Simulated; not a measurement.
# I(V) of Pt(100) / 5.5 Å vacuum / Fe(100)

Aim: the current through Pt(100) / 5.5 Å vacuum / Fe(100) against voltage, with the density solved under bias.

Method: plane-wave DFT, PBE, PAW files, collinear spin; density and current solved under bias between two reservoirs (Landauer), atoms on ideal sites.

**1. The structure**

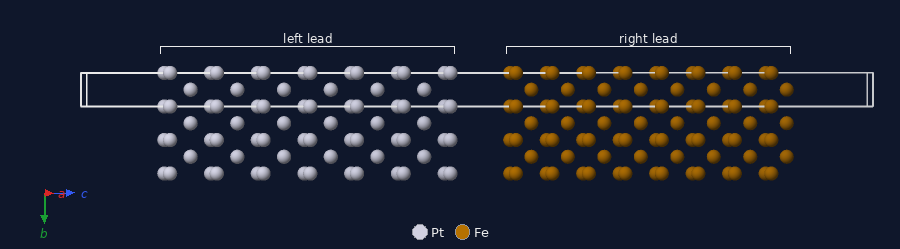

The starting structure, seen from the side, with the c axis across the page (platinum light grey, iron orange). 1×3×1 cells are drawn. Some periodic images of atoms are drawn too.

The cell holds 29 atoms: 13 Pt and 16 Fe. Its edges and angles: a = 2.773 Å, b = 2.773 Å, c = 66.002 Å, α = 90.0°, β = 90.0°, γ = 90.0°. It derives from Pt and Fe. Regions: left lead, 13 atoms (13 Pt); right lead, 16 atoms (16 Fe). Vacuum lies along c.

**2. Current against voltage**

The density is solved on a 7×7 mesh with one point along the slab's normal, since vacuum closes the cell; the transmission takes a finer 16×16 mesh, because tunnelling weighs small parts of the zone. The current is taken at 300 K, and the energy step of 0.036 eV resolves that Fermi function; the density is filled with the wider smearing of 0.1 eV, which the coarser mesh needs. The outer part of each lead acts as a reservoir. Both signs of the bias are run because the two electrodes differ.

input.yaml

```yaml
crystal:
  lattice:
    - [2.7731313745, 0.0, 0.0]
    - [0.0, 2.7731313745, 0.0]
    - [0.0, 0.0, 66.0016048906]
  atoms:
    - { symbol: Pt, position: [0.0, 0.0, 0.1060580271] }
    - { symbol: Pt, position: [0.5, 0.5, 0.1357679107] }
    - { symbol: Pt, position: [0.0, 0.0, 0.1654777943] }
    - { symbol: Pt, position: [0.5, 0.5, 0.195187678] }
    - { symbol: Pt, position: [0.0, 0.0, 0.2248975616] }
    - { symbol: Pt, position: [0.5, 0.5, 0.2546074452] }
    - { symbol: Pt, position: [0.0, 0.0, 0.2843173288] }
    - { symbol: Pt, position: [0.5, 0.5, 0.3140272124] }
    - { symbol: Pt, position: [0.0, 0.0, 0.3437370961] }
    - { symbol: Pt, position: [0.5, 0.5, 0.3734469797] }
    - { symbol: Pt, position: [0.0, 0.0, 0.4031568633] }
    - { symbol: Pt, position: [0.5, 0.5, 0.4328667469] }
    - { symbol: Pt, position: [0.0, 0.0, 0.4625766305] }
    - { symbol: Fe, position: [0.0, 0.0, 0.5459079375], spin: 3.0 }
    - { symbol: Fe, position: [0.5, 0.5, 0.5691102066], spin: 3.0 }
    - { symbol: Fe, position: [0.0, 0.0, 0.5923124756], spin: 3.0 }
    - { symbol: Fe, position: [0.5, 0.5, 0.6155147446], spin: 3.0 }
    - { symbol: Fe, position: [0.0, 0.0, 0.6387170136], spin: 3.0 }
    - { symbol: Fe, position: [0.5, 0.5, 0.6619192827], spin: 3.0 }
    - { symbol: Fe, position: [0.0, 0.0, 0.6851215517], spin: 3.0 }
    - { symbol: Fe, position: [0.5, 0.5, 0.7083238207], spin: 3.0 }
    - { symbol: Fe, position: [0.0, 0.0, 0.7315260897], spin: 3.0 }
    - { symbol: Fe, position: [0.5, 0.5, 0.7547283588], spin: 3.0 }
    - { symbol: Fe, position: [0.0, 0.0, 0.7779306278], spin: 3.0 }
    - { symbol: Fe, position: [0.5, 0.5, 0.8011328968], spin: 3.0 }
    - { symbol: Fe, position: [0.0, 0.0, 0.8243351658], spin: 3.0 }
    - { symbol: Fe, position: [0.5, 0.5, 0.8475374349], spin: 3.0 }
    - { symbol: Fe, position: [0.0, 0.0, 0.8707397039], spin: 3.0 }
    - { symbol: Fe, position: [0.5, 0.5, 0.8939419729], spin: 3.0 }
magnetization:
  spin_polarized: true
kpoints:
  mp_grid: { grid: [7, 7, 1] }
hamiltonian:
  xc: pbe
scf:
  occupations: { method: fermi_dirac, width: 0.1 }
  max_iter: 80
output:
  current_voltage:
    leads: [[5, 7], [20, 22]]
    bias: [0.3, -0.3, 0.6, -0.6]
    kmesh: [16, 16]
    de: 0.036
    electrode_ends: [12, 13]
  write_potential: true
  write_density: true
  volumetric_format: npy
  elf: true
```

Run with:

```sh
$ dft run input.yaml --threads 4 --pin off --max-ram 15360MiB --backend cpu --events-out ev --progress --plain --runs-dir out
```

Numbers of over 12 decimals in the logs are rounded to 6 here.

Output:

```text
Engine: dft, aarch64-unknown-linux-gnu
Pseudopotentials: kind: paw
Pseudopotential: Pt, paw, valence charge 18, recommended cutoff 420 eV (normal), Pt.paw
Pseudopotential: Fe, paw, valence charge 16, recommended cutoff 420 eV (normal), Fe.paw
Functional definition: PBE
  parameter kappa = 0.804
  parameter beta = 0.066725
  exchange = pbe_x(kappa = kappa, mu = beta*pi^2/3)
  correlation = pbe_c(beta = beta)
Crystal: 29 atoms, lattice volume = 507.569 Å³
Basis set: ecut = 420 eV, 10105 PW (Γ)
Bands: 323, of which v1, the nominal top of the filled ones, is band 245 counted from 1 (244 counted from 0)
Symmetry: 8 space group operations
Space group: P4mm (ITA 99), of the structure as read, at distance tolerance 8.0e-5 Å
Magnetic group: BNS 99.163 (UNI 823), of the structure as read, at distance tolerance 8.0e-5 Å
k-points: 10 of 49
Non-local potential: Pt, projectors of the file, l = 0: 3, l = 1: 2, l = 2: 2, l = 3: 1
Non-local potential: Fe, projectors of the file, l = 0: 3, l = 1: 2, l = 2: 3, l = 3: 1
PAW form: soft (Blöchl's): semilocal exchange-correlation on the pseudo side does not see the compensation charge
PAW one-centre angular grid: Pt, 590 points (default); XC on 64 Gauss nodes
PAW one-centre angular grid: Fe, 590 points (default); XC on 64 Gauss nodes
Starting moments: Σ|m| = 48 μB on 16 of 29 sites
Initial wavefunctions: pseudopotential atomic-orbital guess
Functional: x = pbe(κ = 0.804, μ = 0.219515), c = pbe(β = 0.066725)
SCF iter   1: F=—  HF=-234489.859017 eV  |F-HF|=—  |Δ(HF+E_count)|=         —  Δρ=8.28e-2 (↑6.62e-2 ↓8.28e-2)  dr2=1.93e4  dr2_m=6.02e0  M=35.449 μB ∫|m|=36.056 μB  β_m=0.30  ethr=3.10e-3  ⟨swp⟩=7.2  Hψ=26450  notcnv=0  defer=247
Mixer restart at iter 1: flushing history
preconditioner: auto → LDOS  [metal: Δε(μ)=0.001 eV  Ē_g=7.598 eV  σ=0.100 eV  W_gap=0.00  n_scr=180 (ndim 8)  ℏωp=26.5 eV  f_vac=0.213  D(μ)=32.27/eV (n_scr^D=374)]
spin=Collinear: LDOS preconditioning applied to the charge; magnetization (m = ρ↑ − ρ↓) channel mixes plain (no charge-response kernel on spin).
SCF iter   2: F=—  HF=-234471.033625 eV  |F-HF|=—  |Δ(HF+E_count)|=    1.88e1  Δρ=4.51e-2 (↑4.34e-2 ↓4.51e-2)  dr2=4.66e3  dr2_m=6.99e-1  M=39.385 μB ∫|m|=40.352 μB  β_m=0.35  ethr=3.10e-3  ⟨swp⟩=2.5  Hψ=12279  notcnv=0  defer=687
SCF iter   3: F=—  HF=-234478.766976 eV  |F-HF|=—  |Δ(HF+E_count)|=    7.73e0  Δρ=1.45e-2 (↑1.23e-2 ↓1.45e-2)  dr2=1.35e2  dr2_m=5.99e-1  M=39.286 μB ∫|m|=40.619 μB  β_m=0.35  ethr=3.10e-3  ⟨swp⟩=2.9  Hψ=10272  notcnv=0  defer=695
SCF iter   4: F=—  HF=-234481.211244 eV  |F-HF|=—  |Δ(HF+E_count)|=    2.44e0  Δρ=9.69e-3 (↑9.01e-3 ↓9.69e-3)  dr2=4.97e1  dr2_m=2.71e-1  M=38.994 μB ∫|m|=40.456 μB  β_m=0.47  ethr=3.10e-3  ⟨swp⟩=1.6  Hψ=7630  notcnv=0  defer=693
SCF iter   5: F=—  HF=-234482.369976 eV  |F-HF|=—  |Δ(HF+E_count)|=    1.16e0  Δρ=5.54e-3 (↑5.54e-3 ↓3.96e-3)  dr2=4.06e-1  dr2_m=6.84e-2  M=38.587 μB ∫|m|=40.202 μB  β_m=0.49  ethr=3.10e-3  ⟨swp⟩=2.0  Hψ=7026  notcnv=0  defer=710
SCF iter   6: F=—  HF=-234482.683133 eV  |F-HF|=—  |Δ(HF+E_count)|=   3.13e-1  Δρ=2.02e-3 (↑2.02e-3 ↓1.74e-3)  dr2=1.12e0  dr2_m=7.85e-3  M=38.556 μB ∫|m|=40.290 μB  β_m=0.49  ethr=8.29e-5  ⟨swp⟩=2.5  Hψ=10363  notcnv=0  defer=715
SCF iter   7: F=—  HF=-234482.709602 eV  |F-HF|=—  |Δ(HF+E_count)|=   2.65e-2  Δρ=1.62e-3 (↑1.62e-3 ↓9.41e-4)  dr2=1.80e-1  dr2_m=5.50e-3  M=38.574 μB ∫|m|=40.328 μB  β_m=0.74  ethr=8.29e-5  ⟨swp⟩=1.6  Hψ=7475  notcnv=0  defer=716
SCF iter   8: F=—  HF=-234482.727789 eV  |F-HF|=—  |Δ(HF+E_count)|=   1.82e-2  Δρ=5.94e-4 (↑5.94e-4 ↓5.29e-4)  dr2=5.99e-2  dr2_m=1.64e-4  M=38.567 μB ∫|m|=40.357 μB  β_m=0.61  ethr=3.67e-5  ⟨swp⟩=1.3  Hψ=6692  notcnv=0  defer=722
SCF iter   9: F=—  HF=-234482.726669 eV  |F-HF|=—  |Δ(HF+E_count)|=   1.12e-3  Δρ=2.48e-4 (↑2.48e-4 ↓2.00e-4)  dr2=2.67e-2  dr2_m=3.80e-5  M=38.564 μB ∫|m|=40.371 μB  β_m=0.59  ethr=1.22e-5  ⟨swp⟩=1.5  Hψ=7122  notcnv=0  defer=723
SCF iter  10: F=—  HF=-234482.726687 eV  |F-HF|=—  |Δ(HF+E_count)|=   1.70e-5  Δρ=2.71e-4 (↑2.71e-4 ↓1.33e-4)  dr2=1.36e-2  dr2_m=1.54e-4  M=38.543 μB ∫|m|=40.353 μB  β_m=0.57  ethr=5.45e-6  ⟨swp⟩=1.4  Hψ=6856  notcnv=0  defer=723
SCF iter  11: F=—  HF=-234482.726703 eV  |F-HF|=—  |Δ(HF+E_count)|=   1.62e-5  Δρ=7.06e-5 (↑6.92e-5 ↓7.06e-5)  dr2=2.74e-4  dr2_m=3.62e-6  M=38.549 μB ∫|m|=40.357 μB  β_m=0.62  ethr=2.77e-6  ⟨swp⟩=1.4  Hψ=6756  notcnv=0  defer=723
SCF iter  12: F=—  HF=-234482.726712 eV  |F-HF|=—  |Δ(HF+E_count)|=   9.77e-6  Δρ=6.12e-5 (↑6.12e-5 ↓3.84e-5)  dr2=9.84e-5  dr2_m=3.87e-6  M=38.546 μB ∫|m|=40.355 μB  β_m=0.61  ethr=5.58e-8  ⟨swp⟩=2.0  Hψ=8072  notcnv=0  defer=723
SCF iter  13: F=—  HF=-234482.726711 eV  |F-HF|=—  |Δ(HF+E_count)|=   1.32e-6  Δρ=2.28e-5 (↑1.93e-5 ↓2.28e-5)  dr2=1.11e-4  dr2_m=5.59e-7  M=38.546 μB ∫|m|=40.356 μB  β_m=0.64  ethr=2.01e-8  ⟨swp⟩=1.6  Hψ=7130  notcnv=0  defer=723
SCF iter  14: F=—  HF=-234482.726714 eV  |F-HF|=—  |Δ(HF+E_count)|=   2.81e-6  Δρ=2.65e-5 (↑2.65e-5 ↓1.53e-5)  dr2=1.07e-5  dr2_m=6.20e-7  M=38.545 μB ∫|m|=40.355 μB  β_m=0.56  ethr=2.01e-8  ⟨swp⟩=1.2  Hψ=6668  notcnv=0  defer=723
SCF iter  15: F=—  HF=-234482.726714 eV  |F-HF|=—  |Δ(HF+E_count)|=   2.74e-7  Δρ=8.17e-6 (↑8.17e-6 ↓5.91e-6)  dr2=2.03e-6  dr2_m=4.59e-8  M=38.546 μB ∫|m|=40.355 μB  β_m=0.55  ethr=2.19e-9  ⟨swp⟩=2.1  Hψ=8710  notcnv=0  defer=723
SCF iter  16: F=—  HF=-234482.726714 eV  |F-HF|=—  |Δ(HF+E_count)|=   2.63e-8  Δρ=5.17e-6 (↑5.17e-6 ↓2.84e-6)  dr2=2.09e-6  dr2_m=2.66e-8  M=38.546 μB ∫|m|=40.355 μB  β_m=0.57  ethr=4.14e-10  ⟨swp⟩=2.0  Hψ=8365  notcnv=0  defer=723
SCF iter  17: F=—  HF=-234482.726714 eV  |F-HF|=—  |Δ(HF+E_count)|=   6.78e-9  Δρ=2.32e-6 (↑2.32e-6 ↓1.68e-6)  dr2=1.45e-7  dr2_m=8.97e-9  M=38.545 μB ∫|m|=40.355 μB  β_m=0.58  ethr=4.14e-10  ⟨swp⟩=1.3  Hψ=6473  notcnv=0  defer=723
SCF iter  18: F=—  HF=-234482.726714 eV  |F-HF|=—  |Δ(HF+E_count)|=   1.51e-9  Δρ=1.29e-6 (↑1.29e-6 ↓9.34e-7)  dr2=4.41e-8  dr2_m=3.31e-9  M=38.545 μB ∫|m|=40.355 μB  β_m=0.61  ethr=2.97e-11  ⟨swp⟩=2.0  Hψ=8711  notcnv=0  defer=723
SCF iter  19: F=—  HF=-234482.726714 eV  |F-HF|=—  |Δ(HF+E_count)|=   6.17e-9  Δρ=1.57e-6 (↑1.57e-6 ↓1.09e-6)  dr2=1.77e-7  dr2_m=1.98e-9  M=38.545 μB ∫|m|=40.355 μB  β_m=0.48  ethr=9.01e-12  ⟨swp⟩=2.4  Hψ=8976  notcnv=0  defer=723
SCF iter  20: F=-234482.726714 eV  HF=-234482.726714 eV  |F-HF|=4.94e-8  |Δ(HF+E_count)|=   2.88e-9  Δρ=6.17e-7 (↑6.17e-7 ↓4.34e-7)  dr2=5.03e-8  dr2_m=9.97e-10  M=38.545 μB ∫|m|=40.355 μB  ethr=9.01e-12  ⟨swp⟩=12.9  Hψ=31414  notcnv=0
SCF 1 converged in 20 iterations: F = -234482.726714 eV  dr2 = 5.03e-8
  greatest PAW one-centre occupation: 1.003 electrons in one spin orbital (limit 2), on the Fe atom at site 13 (counted from 0), in its partial waves of l = 1
bias +0 V, iteration  1: dr2 2.68e-1 eV, mean Fermi level 14.5387 eV
bias +0 V, iteration  2: dr2 1.58e-1 eV, mean Fermi level 14.5394 eV
bias +0 V, iteration  3: dr2 3.21e-2 eV, mean Fermi level 14.5401 eV
bias +0 V, iteration  4: dr2 4.65e-3 eV, mean Fermi level 14.5408 eV
bias +0 V, iteration  5: dr2 3.38e-3 eV, mean Fermi level 14.5415 eV
bias +0 V, iteration  6: dr2 7.55e-4 eV, mean Fermi level 14.5412 eV
bias +0 V, iteration  7: dr2 8.97e-5 eV, mean Fermi level 14.5410 eV
bias +0 V, iteration  8: dr2 4.26e-5 eV, mean Fermi level 14.5412 eV
bias +0 V, iteration  9: dr2 1.16e-4 eV, mean Fermi level 14.5408 eV
bias +0 V, iteration 10: dr2 2.41e-5 eV, mean Fermi level 14.5411 eV
bias +0 V, iteration 11: dr2 3.79e-6 eV, mean Fermi level 14.5409 eV
bias +0 V, iteration 12: dr2 1.22e-6 eV, mean Fermi level 14.5410 eV
bias +0 V, iteration 13: dr2 8.63e-7 eV, mean Fermi level 14.5410 eV
bias +0 V, iteration 14: dr2 7.45e-7 eV, mean Fermi level 14.5410 eV
bias +0 V, iteration 15: dr2 1.58e-7 eV, mean Fermi level 14.5410 eV
bias +0 V, iteration 16: dr2 8.05e-9 eV, mean Fermi level 14.5410 eV
bias +0.3 V, iteration  1: dr2 7.79e2 eV, mean Fermi level 14.5310 eV
bias +0.3 V, iteration  2: dr2 2.83e2 eV, mean Fermi level 14.5339 eV
bias +0.3 V, iteration  3: dr2 1.37e0 eV, mean Fermi level 14.5414 eV
bias +0.3 V, iteration  4: dr2 1.24e0 eV, mean Fermi level 14.5487 eV
bias +0.3 V, iteration  5: dr2 1.30e0 eV, mean Fermi level 14.5225 eV
bias +0.3 V, iteration  6: dr2 5.17e-2 eV, mean Fermi level 14.5384 eV
bias +0.3 V, iteration  7: dr2 7.27e-2 eV, mean Fermi level 14.5362 eV
bias +0.3 V, iteration  8: dr2 9.49e-3 eV, mean Fermi level 14.5393 eV
bias +0.3 V, iteration  9: dr2 9.52e-4 eV, mean Fermi level 14.5383 eV
bias +0.3 V, iteration 10: dr2 2.51e-3 eV, mean Fermi level 14.5395 eV
bias +0.3 V, iteration 11: dr2 2.32e-4 eV, mean Fermi level 14.5391 eV
bias +0.3 V, iteration 12: dr2 1.79e-5 eV, mean Fermi level 14.5391 eV
bias +0.3 V, iteration 13: dr2 1.32e-5 eV, mean Fermi level 14.5391 eV
bias +0.3 V, iteration 14: dr2 1.71e-6 eV, mean Fermi level 14.5391 eV
bias +0.3 V, iteration 15: dr2 4.73e-7 eV, mean Fermi level 14.5391 eV
bias +0.3 V, iteration 16: dr2 2.81e-7 eV, mean Fermi level 14.5391 eV
bias +0.3 V, iteration 17: dr2 5.60e-7 eV, mean Fermi level 14.5391 eV
bias +0.3 V, iteration 18: dr2 3.07e-7 eV, mean Fermi level 14.5391 eV
bias +0.3 V, iteration 19: dr2 2.21e-7 eV, mean Fermi level 14.5391 eV
bias +0.3 V, iteration 20: dr2 3.37e-8 eV, mean Fermi level 14.5391 eV
bias -0.3 V, iteration  1: dr2 1.43e-3 eV, mean Fermi level 14.5428 eV
bias -0.3 V, iteration  2: dr2 2.17e-4 eV, mean Fermi level 14.5423 eV
bias -0.3 V, iteration  3: dr2 2.79e-5 eV, mean Fermi level 14.5422 eV
bias -0.3 V, iteration  4: dr2 3.04e-5 eV, mean Fermi level 14.5420 eV
bias -0.3 V, iteration  5: dr2 1.55e-5 eV, mean Fermi level 14.5422 eV
bias -0.3 V, iteration  6: dr2 1.27e-6 eV, mean Fermi level 14.5421 eV
bias -0.3 V, iteration  7: dr2 7.45e-7 eV, mean Fermi level 14.5421 eV
bias -0.3 V, iteration  8: dr2 2.42e-7 eV, mean Fermi level 14.5421 eV
bias -0.3 V, iteration  9: dr2 1.99e-8 eV, mean Fermi level 14.5421 eV
bias +0.6 V, iteration  1: dr2 1.44e-2 eV, mean Fermi level 14.5383 eV
bias +0.6 V, iteration  2: dr2 7.18e-3 eV, mean Fermi level 14.5373 eV
bias +0.6 V, iteration  3: dr2 1.37e-3 eV, mean Fermi level 14.5362 eV
bias +0.6 V, iteration  4: dr2 2.09e-3 eV, mean Fermi level 14.5367 eV
bias +0.6 V, iteration  5: dr2 2.51e-3 eV, mean Fermi level 14.5356 eV
bias +0.6 V, iteration  6: dr2 3.20e-4 eV, mean Fermi level 14.5362 eV
bias +0.6 V, iteration  7: dr2 1.49e-4 eV, mean Fermi level 14.5364 eV
bias +0.6 V, iteration  8: dr2 1.22e-4 eV, mean Fermi level 14.5364 eV
bias +0.6 V, iteration  9: dr2 2.63e-5 eV, mean Fermi level 14.5363 eV
bias +0.6 V, iteration 10: dr2 3.21e-7 eV, mean Fermi level 14.5362 eV
bias +0.6 V, iteration 11: dr2 1.02e-6 eV, mean Fermi level 14.5362 eV
bias +0.6 V, iteration 12: dr2 5.02e-7 eV, mean Fermi level 14.5362 eV
bias +0.6 V, iteration 13: dr2 4.42e-7 eV, mean Fermi level 14.5362 eV
bias +0.6 V, iteration 14: dr2 5.46e-8 eV, mean Fermi level 14.5362 eV
bias -0.6 V, iteration  1: dr2 4.46e-2 eV, mean Fermi level 14.5454 eV
bias -0.6 V, iteration  2: dr2 6.32e-3 eV, mean Fermi level 14.5439 eV
bias -0.6 V, iteration  3: dr2 8.87e-4 eV, mean Fermi level 14.5433 eV
bias -0.6 V, iteration  4: dr2 1.09e-3 eV, mean Fermi level 14.5430 eV
bias -0.6 V, iteration  5: dr2 2.69e-4 eV, mean Fermi level 14.5428 eV
bias -0.6 V, iteration  6: dr2 8.26e-6 eV, mean Fermi level 14.5429 eV
bias -0.6 V, iteration  7: dr2 3.34e-5 eV, mean Fermi level 14.5430 eV
bias -0.6 V, iteration  8: dr2 3.18e-6 eV, mean Fermi level 14.5428 eV
bias -0.6 V, iteration  9: dr2 1.95e-6 eV, mean Fermi level 14.5429 eV
bias -0.6 V, iteration 10: dr2 1.12e-6 eV, mean Fermi level 14.5429 eV
bias -0.6 V, iteration 11: dr2 4.01e-7 eV, mean Fermi level 14.5428 eV
bias -0.6 V, iteration 12: dr2 1.70e-7 eV, mean Fermi level 14.5429 eV
bias -0.6 V, iteration 13: dr2 3.82e-8 eV, mean Fermi level 14.5429 eV
transmission: 342 of 3420 steps passed
transmission: 684 of 3420 steps passed
[...]
transmission: 3510 of 3510 steps passed
WARN: The output density's exchange-correlation potential varies sharply where the density is thin. Do not read a vacuum level from v_tot or v_xc, or from such a field of the output density. On a cell that repeats whose density bears no net charge and no dipole along the vacuum's axis use v_es (v_loc + v_h of the components); under efield.dipole_correction with no amplitude use v_es + v_field, which holds any externa [...]
SCF converged after 20 iterations
Magnetization: 38.5448 μB (264.2724 up, 225.7276 down)
Absolute magnetization: 40.3556 μB (∫|ρ↑−ρ↓|, with the PAW one-centre terms)
Spin contamination: 1.8280 ħ² per cell (⟨S²⟩ above its minimum at these occupations)
Per-site moments (μB) at R_I (Å): [(2.189402868161499e-5, 1.143917), (6.143603367871869e-6, 1.143917), (1.004755026735252e-5, 1.143917), (3.260229607068017e-5, 1.143917), (-1.58434282397157e-5, 1.143917), (1.855684492615126e-5, 1.143917), (3.4826935655939806e-5, 1.143917), (-3.0177672868927798e-5, 1.143917), (3.6070092455781846e-5, 1.143917), (-2.2540697596264294e-5, 1.143917), (8.18332803804678e-6, 1.143917), (0.000 [...]
Free energy (F): -234482.726714 eV
Harris-Foulkes:  -234482.726714 eV  (|F-HF|=4.94e-8)
Internal energy: -234481.425092 eV  (E = F + TS)
E sigma→0 (E₀):  -234482.075903 eV
Entropy (-TS):   -1.301622 eV (-44.884 meV/atom)
Fermi energy:    14.534340 eV
--- Per-component energies (eV) ---
  E_band       = -8124.890731
  E_kinetic    = 13876.318988
  E_local      = -937593.950637  (includes V_loc(G=0)·N_el)
  E_nonlocal   = 6119.223383
  E_hartree    = 462188.871214
  E_xc         = -5278.313629
  E_vxc        = -6350.599013  (∫ρ·V_xc dr)
  E_paw        = -144776.587096  (= ΣΔE_a)
  E_vpaw       = -8553.609006  (= ΣTr[D̂ρ^β])
  E_aug_tail   = 0.014829  (compensation charges beyond the density's cutoff)
  E_ewald      = 370982.997855
  E_smearing   = -1.301622  (= −TS)
  E_closure    = 0.000000  (closes the sum)
  Σ components = -234482.726714   (vs F -234482.726714, Δ=0.00e0)
--- Band table (eV; the first three rows and the last of 20) ---
  k-point 0 ↑: bands = [... 241 lower, 13.5681, 13.5707, 13.5772, 13.6075, 13.6075, 13.6169, 13.6457, 13.6914, ... 74 higher]
  k-point 1 ↑: bands = [... 241 lower, 13.4471, 13.4865, 13.4893, 13.5047, 13.5151, 13.5157, 13.5328, 13.5422, ... 74 higher]
  k-point 2 ↑: bands = [... 241 lower, 13.3507, 13.3730, 13.4269, 13.4855, 13.5028, 13.5481, 13.5507, 13.5522, ... 74 higher]
  k-point 9 ↓: bands = [... 241 lower, 16.4321, 16.4495, 16.4531, 16.4755, 16.5038, 16.5255, 16.5616, 16.5732, ... 74 higher]
--- Current–voltage curve ---
  leads      : [5, 7] from 7.00 to 30.53 and [20, 22] from 36.03 to 59.00 Å, reservoirs outside 21.97 and 44.38
  electrodes : end at 30.53 and 36.03 Å
  density    : 344 bands, filled at a thermal energy of 1.000e-1 eV; current at 300 K
  bias (V)   current (A)   every other point   every other energy   edges, levels   drop (V)   electrons moved   misfit (meV)   iterations
        +0      0.0000e0            0.0000e0             0.0000e0        0.0000e0     +0.000            0.00e0           36.2   16
      +0.3     4.9486e-7           3.8725e-7            4.9370e-7       8.4230e-9     +0.298           4.33e-3           36.2   20
      -0.3    -5.0720e-7          -3.6293e-7           -5.1014e-7       1.2192e-9     -0.298          -4.61e-3           36.4   9
      +0.6     1.3885e-6           9.5961e-7            1.3823e-6       3.4546e-9     +0.595           8.10e-3           36.5   14
      -0.6    -8.6391e-7          -6.8783e-7           -8.6351e-7       4.1856e-9     -0.596          -9.33e-3           36.5   13
  At 0 V the conductance is 1.6487e-6 S, 2.1439e13 S/m².
```

Elapsed: 78 min, on 4 threads of Arm Neoverse V1, shared host; peak memory 6.1 GiB.

Numbers from this step:

| Item | Value |
| --- | --- |
| free energy | -234482.7267 eV |
| energy at zero smearing | -234482.0759 eV |
| Fermi energy | 14.53 eV |
| magnetization | 38.54 μB |
| absolute magnetization | 40.36 μB |
| conductance at 0 V | 2.14e13 S/m² |
| conductance at 0 V per cell | 0.02128 G₀ |
| current at 0.3 V | 4.95e-7 A |
| voltage drop at 0.3 V | 0.2982 V |
| current at -0.3 V | -5.07e-7 A |
| voltage drop at -0.3 V | -0.2981 V |
| current at 0.6 V | 1.39e-6 A |
| voltage drop at 0.6 V | 0.5952 V |
| current at -0.6 V | -8.64e-7 A |
| voltage drop at -0.6 V | -0.5961 V |
| cell area | 7.690 Å² |

Cell area 7.690 Å². Current through one cell against bias:

| bias (V) | I (μA) | current ampere up (μA) | current_ampere down (μA) |
| --- | --- | --- | --- |
| -0.600 | -0.864 | -0.466 | -0.398 |
| -0.300 | -0.507 | -0.247 | -0.260 |
| 0.000 | 0 | 0 | 0 |
| 0.300 | 0.495 | 0.309 | 0.186 |
| 0.600 | 1.39 | 0.657 | 0.731 |

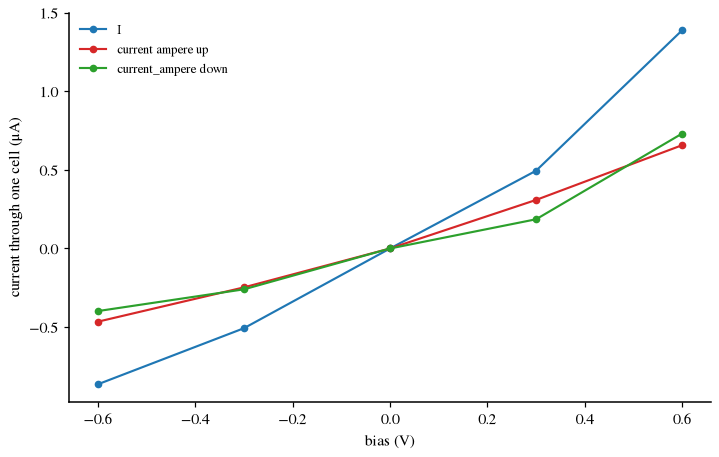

Current through one cell against bias.

[end of part 1 of 2]

[Logs are printed without paths, hosts, clocks, repeated set-up lines and the standing remarks that a program may print on its own settings, such as how far it seeks lower states.]

[Hosts, paths, dates, database ids (printed as entryN), source tags and the programs' standing remarks are cut or masked in the printed files.]
